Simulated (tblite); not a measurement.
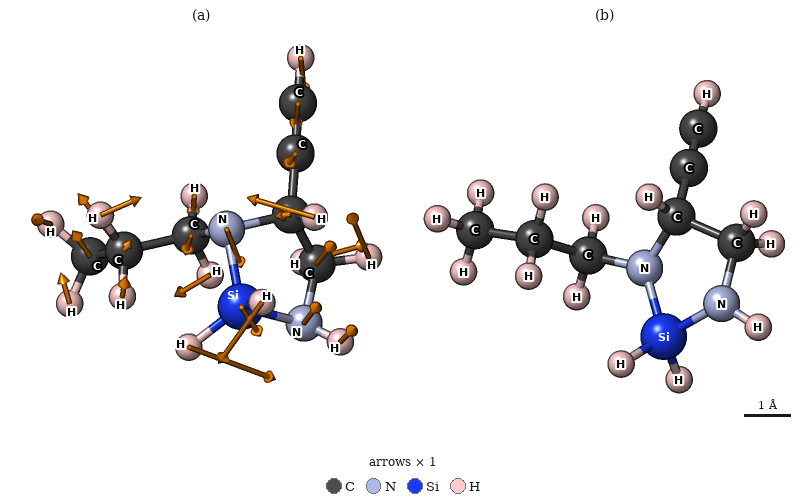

The structure of C$_{7}$H$_{14}$N$_{2}$Si before (left) and after (right) a relaxation, at one scale. The orange arrows give the displacements, at their true length.

Style: ball-and-stick. Shown at a tilt.

Computed with GFN2-xTB geometry optimisation, gas phase (tblite 0.8.0). 

Summarise the run.

Answer. The energy falls by 34.3 kcal/mol in 215 geometry steps. The atom that moves furthest after the best rigid fit is an H atom (2.73 Å). Largest moves by element: H 2.73 Å, N 1.43 Å, C 1.35 Å, Si 1.23 Å. Among the contacts that change: N–Si 1.817 → 1.722 Å, C–C 1.473 → 1.537 Å, C–H 1.132 → 1.093 Å, C–H 1.076 → 1.049 Å. Bond angles that change, for instance: Si–N–C 106.0° → 125.5°, C–N–Si 95.9° → 111.9°, Si–N–H 110.8° → 123.1°. Groups turn about C–C by about 60°.

The GFN2-xTB geometry optimisation behind this (24 atoms in its input) took 2.5 s of wall time on one thread of Arm Neoverse V1, with a peak memory of 0.18 GiB. The host was shared, so the time is rough.
